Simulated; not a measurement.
## The 1T-SiSTe bilayer (AA) under a gate

Aim: charge, voltage and capacitance of the 1T-SiSTe bilayer (AA) in a field-effect set-up.

Calculated with an electronic-structure code; plane-wave DFT, PBEsol-D3(BJ), built-in PAW, in the first sound run; inputs show where later runs differ.

## 1. Set-up

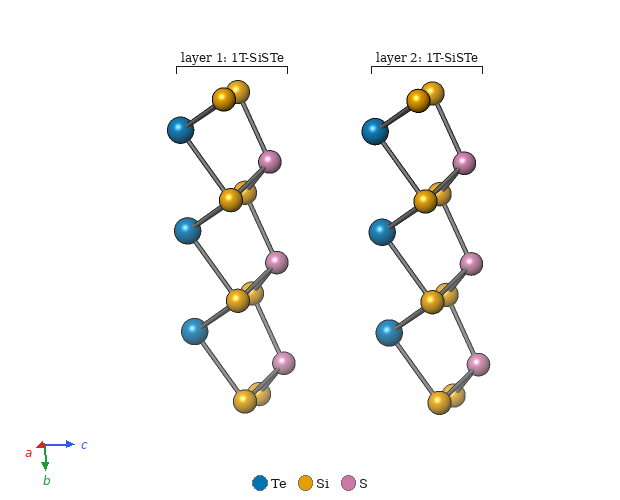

Start, viewed from the side, with the c axis across the page; tellurium blue, silicon orange, sulfur pink. 1×3×1 cells are drawn. Some periodic images of atoms are drawn too.

The cell holds 6 atoms: 2 Te, 2 Si and 2 S. Cell: a = 3.361 Å, b = 3.361 Å, c = 46.560 Å, α = 90.0°, β = 90.0°, γ = 120.0°. Regions: layer 1: 1T-SiSTe, 3 atoms (1 Te, 1 Si and 1 S); layer 2: 1T-SiSTe, 3 atoms (1 Te, 1 Si and 1 S). Vacuum lies along c.

## 2. Relaxing the slab

The starting cell is a guess, so the in-plane lattice and the atoms are relaxed first, with the slab cut off from its images along the normal.

File input.yaml:

```yaml
crystal:
  lattice:
    - [3.3612985, 0.0, 0.0]
    - [-1.68064925, 2.9109698907, 0.0]
    - [0.0, 0.0, 46.5595576959]
  atoms:
    - { symbol: Te, position: [0.6666666667, 0.3333333333, 0.4166706249] }
    - { symbol: Si, position: [0.0, 0.0, 0.4469619706] }
    - { symbol: S, position: [0.3333333333, 0.6666666667, 0.466172359] }
    - { symbol: Te, position: [0.6666666667, 0.3333333333, 0.533827641] }
    - { symbol: Si, position: [0.0, 0.0, 0.5641189866] }
    - { symbol: S, position: [0.3333333333, 0.6666666667, 0.5833293751] }
  periodic: [true, true, false]
kpoints:
  mp_grid: { grid: [12, 12, 1] }
hamiltonian:
  xc: pbesol
  dispersion: d3bj
scf:
  occupations: { method: fermi_dirac, width: 0.05 }
  convergence: { dr2_threshold: 1.0e-09 }
relax:
  f_tol: 0.004
  max_steps: 90
  cell: {}
output:
  write_potential: true
  write_density: true
  volumetric_format: npy
```

Started as:

```console
> dft run input.yaml --threads 4 --pin off --max-ram 12288MiB --backend cpu --events-out ev --progress --plain --runs-dir out
```

Numbers of over 12 decimals in the logs are rounded to 6 here.

Output:

```text
Warning: relax.cell: scf.convergence.dr2_threshold = 1e-9 eV is looser than the 1.90233483025e-10 eV advised for a relaxation that steers and ends on the stress (1e-10 eV for each atom of the cell: 6, times the square of relax.cell.stress_2d_tol = 0.05 N/m over 17.8 Å (the atoms' height at the walk's start and 5 Å past either face), 2.815e-2 GPa, over a crystal's default 0.05). What an SCF threshold leaves in a stress goes as its square root, and in the free energy as the threshold itself, and one threshold admits the most on a small cell: [figures from the program's tests cut] Set scf.convergence.dr2_threshold to 1.90233483025e-10 eV or tighter. [rest of the remark cut]
Engine: dft, aarch64-unknown-linux-gnu
Pseudopotentials: kind: paw
Pseudopotential: Te, paw, valence charge 16, recommended cutoff 420 eV (normal), Te.paw
Pseudopotential: Si, paw, valence charge 4, recommended cutoff 420 eV (normal), Si.paw
Pseudopotential: S, paw, valence charge 6, recommended cutoff 420 eV (normal), S.paw
Functional definition: PBEsol
  exchange = pbesol_x
  correlation = pbesol_c
Crystal: 6 atoms, lattice volume = 455.568 Å³
Basis set: ecut = 420 eV, 9011 PW (Γ), exchange–correlation on 48×48×640 points (8 copies of the dense FFT grid, shifted against one another)
Bands: 32, of which v1, the nominal top of the filled ones, is band 26 counted from 1 (25 counted from 0)
Symmetry: 6 space group operations
Space group: P3m1 (ITA 156), of the structure as read, at distance tolerance 7.7e-5 Å
k-points: 19 of 144 (time reversal used)
Non-local potential: Te, projectors of the file, l = 0: 2, l = 1: 2, l = 2: 2, l = 3: 2
Non-local potential: Si, projectors of the file, l = 0: 2, l = 1: 2, l = 2: 2
Non-local potential: S, projectors of the file, l = 0: 2, l = 1: 2, l = 2: 2
PAW form: soft (Blöchl's): semilocal exchange-correlation on the pseudo side does not see the compensation charge
PAW frozen core: Te, regenerated for the run's functional, and the local potential with it (the file was generated under x = pbe(κ = 0.804, μ = 0.219515), c = pbe(β = 0.066725))
PAW frozen core: Si, regenerated for the run's functional, and the local potential with it (the file was generated under x = pbe(κ = 0.804, μ = 0.219515), c = pbe(β = 0.066725))
PAW frozen core: S, regenerated for the run's functional, and the local potential with it (the file was generated under x = pbe(κ = 0.804, μ = 0.219515), c = pbe(β = 0.066725))
PAW one-centre angular grid: Te, 590 points (default); XC on 64 Gauss nodes
PAW one-centre angular grid: Si, 110 points (default); XC on 64 Gauss nodes
PAW one-centre angular grid: S, 110 points (default); XC on 64 Gauss nodes
Initial density: superposition of atomic densities (neutral atoms: chi_scale 0, normalization atom), corrected by the library's trained network
Initial wavefunctions: pseudopotential atomic-orbital guess
Functional: x = pbesol(κ = 0.804, μ = 0.123457), c = pbesol(β = 0.046)
SCF iter   1: F=—  HF=-16814.483875 eV  |F-HF|=—  |Δ(HF+E_count)|=         —  Δρ=3.03e-3  dr2=2.03e0  ethr=1.77e-3  ⟨swp⟩=18.6  Hψ=5459  notcnv=0
preconditioner: auto → LDOS  [metal: Δε(μ)=0.012 eV  Ē_g=10.252 eV  σ=0.050 eV  W_gap=0.06  n_scr=28 (ndim 8)  ℏωp=9.8 eV  f_vac=0.745  D(μ)=2.43/eV (n_scr^D=14)  β→1.0]
SCF iter   2: F=—  HF=-16814.429529 eV  |F-HF|=—  |Δ(HF+E_count)|=   5.43e-2  Δρ=1.31e-3  dr2=6.28e-2  ethr=1.77e-3  ⟨swp⟩=3.5  Hψ=931  notcnv=0  defer=20
SCF iter   3: F=—  HF=-16814.429856 eV  |F-HF|=—  |Δ(HF+E_count)|=   3.28e-4  Δρ=7.65e-4  dr2=1.07e-2  ethr=1.21e-4  ⟨swp⟩=4.2  Hψ=1377  notcnv=0  defer=21
SCF iter   4: F=—  HF=-16814.428045 eV  |F-HF|=—  |Δ(HF+E_count)|=   1.81e-3  Δρ=2.72e-4  dr2=9.32e-4  ethr=2.05e-5  ⟨swp⟩=3.3  Hψ=1258  notcnv=0  defer=21
SCF iter   5: F=—  HF=-16814.427858 eV  |F-HF|=—  |Δ(HF+E_count)|=   1.87e-4  Δρ=3.57e-5  dr2=2.02e-5  ethr=1.79e-6  ⟨swp⟩=3.3  Hψ=1229  notcnv=0  defer=21
SCF iter   6: F=—  HF=-16814.427843 eV  |F-HF|=—  |Δ(HF+E_count)|=   1.52e-5  Δρ=1.64e-5  dr2=2.29e-6  ethr=3.88e-8  ⟨swp⟩=3.4  Hψ=1414  notcnv=0  defer=21
SCF iter   7: F=—  HF=-16814.427814 eV  |F-HF|=—  |Δ(HF+E_count)|=   2.89e-5  Δρ=3.40e-6  dr2=1.07e-7  ethr=4.41e-9  ⟨swp⟩=2.7  Hψ=1182  notcnv=0  defer=21
SCF iter   8: F=—  HF=-16814.427814 eV  |F-HF|=—  |Δ(HF+E_count)|=   1.66e-7  Δρ=1.08e-6  dr2=4.42e-9  ethr=2.05e-10  ⟨swp⟩=4.1  Hψ=1470  notcnv=0  defer=21
SCF iter   9: F=—  HF=-16814.427814 eV  |F-HF|=—  |Δ(HF+E_count)|=   3.85e-8  Δρ=3.09e-7  dr2=1.22e-9  ethr=1.92e-12  ⟨swp⟩=13.7  Hψ=5450  notcnv=0
SCF iter  10: F=-16814.427814 eV  HF=-16814.427814 eV  |F-HF|=1.51e-9  |Δ(HF+E_count)|=   7.77e-9  Δρ=7.77e-8  dr2=6.79e-11  ethr=1.92e-12  ⟨swp⟩=11.3  Hψ=4444  notcnv=0
SCF 1 converged in 10 iterations: F = -16814.427814 eV  dr2 = 6.79e-11
  greatest PAW one-centre occupation: 0.999 electrons in one spin orbital (limit 2), on the Te atom at site 3 (counted from 0), in its partial waves of l = 2
relax step   1: F+E_penalty+E_count = -16814.42781421 eV  Δ(F+E_penalty+E_count) = +0.000e0 eV  max|allowed force component| = 5.756e0 eV/Å  Δτ_max = 0.0000 Å  P = +38.585 N/m  Ω = 455.568 Å³  fix = [c, alpha, beta]  reactions: c +0.000 N/m  (10 SCF iters, accepted)
Crystal: 6 atoms, lattice volume = 465.294 Å³
Basis set: ecut = 420 eV, 9119 PW (Γ), exchange–correlation on 48×48×640 points (8 copies of the dense FFT grid, shifted against one another)
Initial density: handed on by an earlier stage of this run
Initial wavefunctions: those handed on with the density
iter 1 solved again at ethr=7.48e-4 eV; its pass at ethr=3.10e-3 eV (dr2=3.89e-1 eV) is discarded
SCF iter   1: F=—  HF=-16817.667945 eV  |F-HF|=—  |Δ(HF+E_count)|=         —  Δρ=7.04e-3  dr2=3.91e-1  ethr=7.48e-4  ⟨swp⟩=1.9  Hψ=5251  notcnv=0
preconditioner: auto → LDOS  [metal: Δε(μ)=0.048 eV  Ē_g=9.753 eV  σ=0.050 eV  W_gap=0.23  n_scr=28 (ndim 8)  ℏωp=9.7 eV  f_vac=0.737  D(μ)=2.32/eV (n_scr^D=14)  β→1.0]
SCF iter   2: F=—  HF=-16817.607611 eV  |F-HF|=—  |Δ(HF+E_count)|=   6.03e-2  Δρ=3.24e-3  dr2=1.27e-1  ethr=7.48e-4  ⟨swp⟩=4.6  Hψ=1244  notcnv=0  defer=2
SCF iter   3: F=—  HF=-16817.578345 eV  |F-HF|=—  |Δ(HF+E_count)|=   2.93e-2  Δρ=1.05e-3  dr2=1.49e-2  ethr=2.44e-4  ⟨swp⟩=4.2  Hψ=1266  notcnv=0  defer=4
SCF iter   4: F=—  HF=-16817.576526 eV  |F-HF|=—  |Δ(HF+E_count)|=   1.82e-3  Δρ=3.45e-4  dr2=1.21e-3  ethr=2.86e-5  ⟨swp⟩=2.8  Hψ=1124  notcnv=0  defer=5
SCF iter   5: F=—  HF=-16817.576369 eV  |F-HF|=—  |Δ(HF+E_count)|=   1.57e-4  Δρ=1.24e-4  dr2=3.01e-4  ethr=2.33e-6  ⟨swp⟩=3.2  Hψ=1291  notcnv=0  defer=5
[...]
relax step   3: F+E_penalty+E_count = -16818.36434663 eV  Δ(F+E_penalty+E_count) = -7.881e-1 eV  max|allowed force component| = 9.053e-1 eV/Å  Δτ_max = 0.1939 Å  P = +6.306 N/m  Ω = 464.988 Å³  energy of the carried Pulay correction = -5.049e-4 eV  fix = [c, alpha, beta]  reactions: c +0.000 N/m  (9 SCF iters, accepted)
[...]
relax step   4: F+E_penalty+E_count = -16818.54295007 eV  Δ(F+E_penalty+E_count) = -1.786e-1 eV  max|allowed force component| = 1.816e-1 eV/Å  Δτ_max = 0.2000 Å  P = +2.987 N/m  Ω = 467.680 Å³  energy of the carried Pulay correction = -6.473e-4 eV  fix = [c, alpha, beta]  reactions: c +0.000 N/m  (10 SCF iters, accepted)
[...]
relax step   5: F+E_penalty+E_count = -16818.57301855 eV  Δ(F+E_penalty+E_count) = -3.007e-2 eV  max|allowed force component| = 1.458e-1 eV/Å  Δτ_max = 0.0783 Å  P = +1.496 N/m  Ω = 472.926 Å³  energy of the carried Pulay correction = -9.225e-4 eV  fix = [c, alpha, beta]  reactions: c +0.000 N/m  (9 SCF iters, accepted)
[...]
relax step   6: F+E_penalty+E_count = -16818.57516807 eV  Δ(F+E_penalty+E_count) = -2.150e-3 eV  max|allowed force component| = 2.089e-1 eV/Å  Δτ_max = 0.0373 Å  P = +0.529 N/m  Ω = 478.358 Å³  energy of the carried Pulay correction = -1.204e-3 eV  fix = [c, alpha, beta]  reactions: c +0.000 N/m  (9 SCF iters, accepted)
[...]
relax step   7: F+E_penalty+E_count = -16818.57907175 eV  Δ(F+E_penalty+E_count) = -3.904e-3 eV  max|allowed force component| = 8.403e-2 eV/Å  Δτ_max = 0.0222 Å  P = +0.002 N/m  Ω = 478.192 Å³  energy of the carried Pulay correction = -1.196e-3 eV  fix = [c, alpha, beta]  reactions: c +0.000 N/m  (7 SCF iters, accepted)
[...]
relax step   8: F+E_penalty+E_count = -16818.57968785 eV  Δ(F+E_penalty+E_count) = -6.161e-4 eV  max|allowed force component| = 1.412e-2 eV/Å  Δτ_max = 0.0067 Å  P = -0.050 N/m  Ω = 478.918 Å³  energy of the carried Pulay correction = -1.233e-3 eV  fix = [c, alpha, beta]  reactions: c -0.000 N/m  (7 SCF iters, accepted)
[...]
relax step   9: F+E_penalty+E_count = -16818.57973430 eV  Δ(F+E_penalty+E_count) = -4.645e-5 eV  max|allowed force component| = 1.958e-3 eV/Å  Δτ_max = 0.0028 Å  P = -0.008 N/m  Ω = 478.713 Å³  energy of the carried Pulay correction = -1.222e-3 eV  fix = [c, alpha, beta]  reactions: c -0.000 N/m  (6 SCF iters, accepted)
Initial wavefunctions: pseudopotential atomic-orbital guess (no wavefunctions were taken with the density)
iter 1 solved again at ethr=3.87e-7 eV; its pass at ethr=3.10e-3 eV (dr2=2.01e-4 eV) is discarded
SCF iter   1: F=—  HF=-16818.578064 eV  |F-HF|=—  |Δ(HF+E_count)|=         —  Δρ=1.25e-4  dr2=1.92e-6  ethr=3.87e-7  ⟨swp⟩=5.5  Hψ=7586  notcnv=0
preconditioner: auto → LDOS  [metal: Δε(μ)=0.080 eV  Ē_g=9.152 eV  σ=0.050 eV  W_gap=0.36  n_scr=26 (ndim 8)  ℏωp=9.6 eV  f_vac=0.718  D(μ)=1.78/eV (n_scr^D=12)  β→1.0]
SCF iter   2: F=—  HF=-16818.580869 eV  |F-HF|=—  |Δ(HF+E_count)|=   2.81e-3  Δρ=6.42e-6  dr2=2.99e-7  ethr=3.69e-9  ⟨swp⟩=4.4  Hψ=1658  notcnv=0
SCF iter   3: F=—  HF=-16818.580863 eV  |F-HF|=—  |Δ(HF+E_count)|=   6.19e-6  Δρ=2.65e-6  dr2=4.54e-8  ethr=5.75e-10  ⟨swp⟩=2.9  Hψ=1256  notcnv=0
SCF iter   4: F=—  HF=-16818.580869 eV  |F-HF|=—  |Δ(HF+E_count)|=   5.59e-6  Δρ=5.14e-7  dr2=2.29e-9  ethr=8.74e-11  ⟨swp⟩=2.7  Hψ=1257  notcnv=0
SCF iter   5: F=—  HF=-16818.580869 eV  |F-HF|=—  |Δ(HF+E_count)|=   4.12e-7  Δρ=2.49e-7  dr2=1.11e-9  ethr=1.92e-12  ⟨swp⟩=18.8  Hψ=5826  notcnv=0
SCF iter   6: F=-16818.580869 eV  HF=-16818.580869 eV  |F-HF|=7.91e-9  |Δ(HF+E_count)|=   2.93e-8  Δρ=6.03e-8  dr2=6.24e-11  ethr=1.92e-12  ⟨swp⟩=9.9  Hψ=3869  notcnv=0
SCF 10 converged in 6 iterations: F = -16818.580869 eV  dr2 = 6.24e-11
relax step  10: F+E_penalty+E_count = -16818.58086924 eV  Δ(F+E_penalty+E_count) = -1.135e-3 eV  max|allowed force component| = 1.941e-3 eV/Å  Δτ_max = 0.0000 Å  P = -0.007 N/m  Ω = 478.713 Å³  fix = [c, alpha, beta]  reactions: c -0.000 N/m  stress off target by 7.36e-3 N/m on what of the cell is left free  SCF on the basis re-selected at this cell (its energy is not comparable with the rows above)  (6 SCF iters)
basis re-selected at this cell: Δ(F+E_penalty+E_count) = -1.135e-3 eV, ΔP = +0.001 N/m vs the last step (what re-selecting the basis moved, of the pressure what is left beyond the Pulay correction that the steps carried, after the strain that the cell walked since its last selection, with what the two solves' SCF thresholds leave and, on support functions, any second-order correction that the steps lacked; it is no m [...]
WARN: The output density's exchange-correlation potential varies sharply where the density is thin. Do not read a vacuum level from v_tot or v_xc, or from such a field of the output density. On a cell that repeats whose density bears no net charge and no dipole along the vacuum's axis use v_es (v_loc + v_h of the components); under efield.dipole_correction with no amplitude use v_es + v_field, which holds any externa [...]
SCF converged after 6 iterations
Free energy (F): -16818.580869 eV
Harris-Foulkes:  -16818.580869 eV  (|F-HF|=7.91e-9)
Internal energy: -16818.564884 eV  (E = F + TS)
E sigma→0 (E₀):  -16818.572876 eV
Entropy (-TS):   -0.015986 eV (-2.664 meV/atom)
Fermi energy:    -4.599731 eV
--- Per-component energies (eV) ---
  E_band       = -1184.739726
  E_kinetic    = 663.393882
  E_local      = -188911.635678  (includes V_loc(G=0)·N_el)
  E_nonlocal   = -508.976917
  E_hartree    = 94414.427852
  E_xc         = -551.980791
  E_vxc        = -481.573226  (∫ρ·V_xc dr)
  E_paw        = -11334.886105  (= ΣΔE_a)
  E_vpaw       = -774.804504  (= ΣTr[D̂ρ^β])
  E_aug_tail   = -0.000322  (compensation charges beyond the density's cutoff)
  E_ewald      = 89411.907241
  E_disp       = -1.750696  (pairwise vdW)
  E_core_change = 0.936650  (= ΣΔE_core)
  E_smearing   = -0.015986  (= −TS)
  E_closure    = -0.000000  (closes the sum)
  Σ components = -16818.580869   (vs F -16818.580869, Δ=0.00e0)
--- Forces (eV/Å), atoms counted from 1 ---
  atom   1  Te    -0.00000000    -0.00000000    -0.00194051
  atom   2  Si    -0.00000000    -0.00000000     0.00047128
  atom   3  S      0.00000000    -0.00000000    -0.00183345
  atom   4  Te     0.00000000    -0.00000000     0.00101832
  atom   5  Si    -0.00000000     0.00000000     0.00081212
  atom   6  S     -0.00000000    -0.00000000     0.00147367
  max |Σ_I F_I| component: 1.43e-6 eV/Å
--- 2D stress c σ (N/m, compression-positive) ---
       -0.007361       0.000000      -0.000000
        0.000000      -0.007361       0.000000
       -0.000000       0.000000      -0.000000
  P = ½ c Tr σ = -0.0074 N/m
--- Band table (eV; the first three rows and the last of 19) ---
  k-point 0: bands = [... 22 lower, -4.0282, -4.0282, -3.9313, -3.9313, -3.6161, -3.1983, -1.3731, -1.1676, ... 2 higher]
  k-point 1: bands = [... 22 lower, -4.8499, -4.7374, -4.1124, -4.0187, -3.0849, -2.8101, -1.4472, -1.2923, ... 2 higher]
  k-point 2: bands = [... 22 lower, -6.2957, -6.0726, -4.4183, -4.2948, -3.1153, -2.8519, -1.5445, -1.0718, ... 2 higher]
  k-point 18: bands = [... 22 lower, -7.7504, -7.0020, -6.9796, -6.2790, -4.6148, -3.8827, -1.3634, -0.6466, ... 2 higher]
  the weakly bound empty levels are not read free of the cell's end (no_gap_told)
--- Relaxed structure (9 steps of the walk, 9 accepted, 1 SCFs on fresh bases) ---
  F+E_penalty+E_count = -16818.58086924 eV   max|allowed force component| = 1.941e-3 eV/Å   (the final SCF, on the basis selected at the relaxed cell)
  cell:  # Å, volume = 478.7128 Å³
    - [3.445623, 0, 0]
    - [-1.722812, 2.983997, 0]
    - [0, 0, 46.5595576959]
  atoms:
    - { symbol: Te, position: [0.666667, 0.333333, 0.402761] }
    - { symbol: Si, position: [0, 0, 0.440601] }
    - { symbol: S, position: [0.333333, 0.666667, 0.467321] }
    - { symbol: Te, position: [0.666667, 0.333333, 0.532477] }
    - { symbol: Si, position: [0, 0, 0.570577] }
    - { symbol: S, position: [0.333333, 0.666667, 0.597344] }
```

It took 66 s on 4 threads of Arm Neoverse V2, shared host; peak memory 0.87 GiB; 4.3 min of CPU time.

The steps of the relaxation:

```csv
step,energy less that of the first step (eV),largest force component (eV/Å),volume (Å³)
1,0.0000,5.7556,455.57
2,-3.1485,2.8637,465.29
3,-3.9365,0.9053,464.99
4,-4.1151,0.1816,467.68
5,-4.1452,0.1458,472.93
6,-4.1474,0.2089,478.36
7,-4.1513,0.0840,478.19
8,-4.1519,0.0141,478.92
9,-4.1519,0.0020,478.71
10*,-4.1531,0.0019,478.71
```

Relaxation steps marked * repeat the geometry before them on a plane-wave basis chosen anew for their cell, so energy and pressure can jump there.

The run keeps the 6 symmetry operations that it works with, so distortions that break them were not tested.

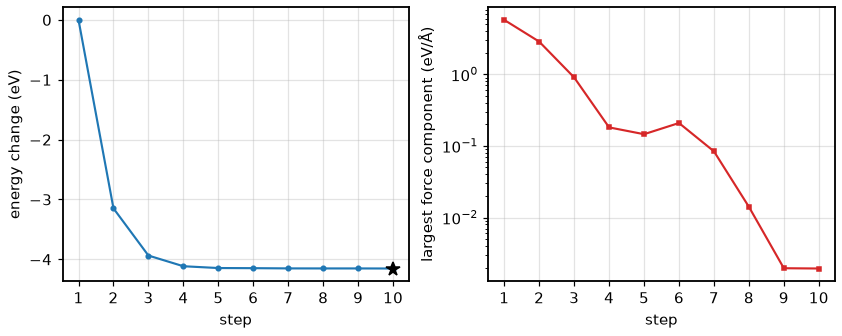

Energy and largest force along the relaxation. Stars mark steps on a basis chosen anew.

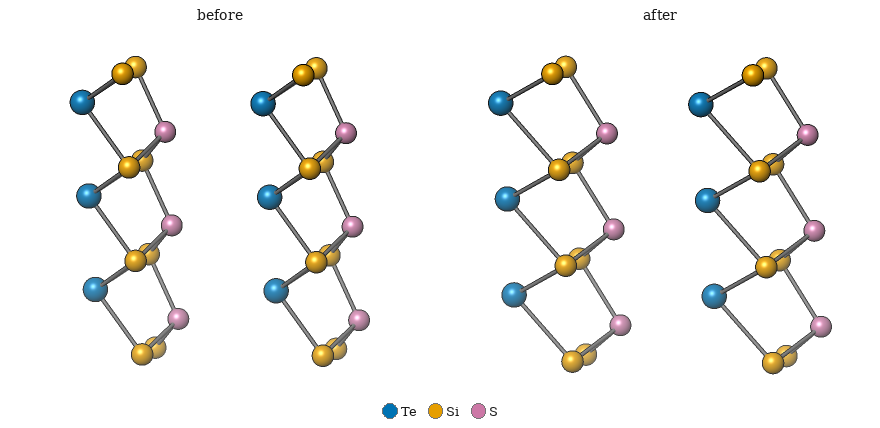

The structure before and after the relaxation, drawn at the same scale.

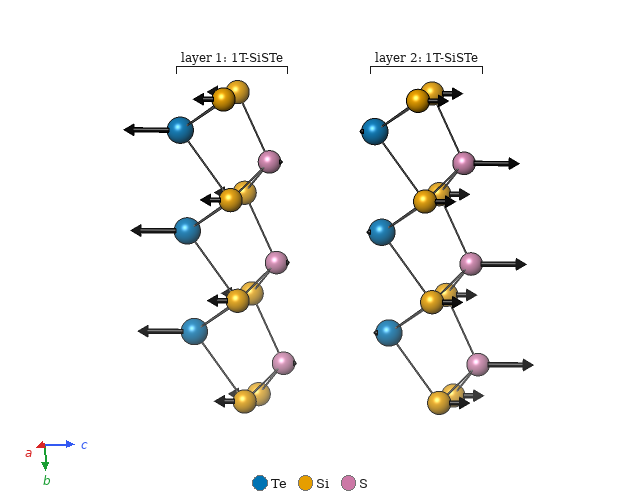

Displacements in the relaxation, exaggerated, measured against the changing cell; the longest in the cell stands for 0.65 Å. 1×3×1 cells are drawn. Some periodic images of atoms are drawn too.

```
cell as run  before  after  change
      a (Å)   3.361  3.446  +2.5 %
      b (Å)   3.361  3.446  +2.5 %
```

The atoms that moved most (Å, along periodic axes as changes of fractional coordinates times the final cell, across vacuum about the mean position):

```
atom     dx     dy      dz  length
  S6  0.000  0.000   0.653   0.653
 Te1  0.000  0.000  -0.648   0.648
 Si5  0.000  0.000   0.301   0.301
 Si2  0.000  0.000  -0.296   0.296
 Te4  0.000  0.000  -0.063   0.063
  S3  0.000  0.000   0.053   0.053
```

The relaxed structure:

```xyz
6
Lattice="3.4456 0.0000 0.0000 -1.7228 2.9840 0.0000 0.0000 0.0000 46.5596" Properties=species:S:1:pos:R:3
Te    1.7228    0.9947   18.7524
Si    0.0000    0.0000   20.5142
S     0.0000    1.9893   21.7583
Te    1.7228    0.9947   24.7919
Si    0.0000    0.0000   26.5658
S     0.0000    1.9893   27.8121
```

This step gave:

```yaml
energy_at_zero_smearing: -16818.5729 eV
```

The lattice constant a goes from 3.361 to 3.446 Å.

(Continued in part 2 of 3.)

[Logs are printed without paths, hosts, clocks, repeated set-up lines and the standing remarks that a program may print on its own settings, such as how far it seeks lower states.]

[Hosts, paths, dates, database ids (printed as entryN), source tags and the programs' standing remarks are cut or masked in the printed files.]

[Maps of the electrostatic potential energy from the program leave out the sawtooth potential of an applied field or a dipole correction, so their vacuum need not be flat; planar profiles and work functions include it.]
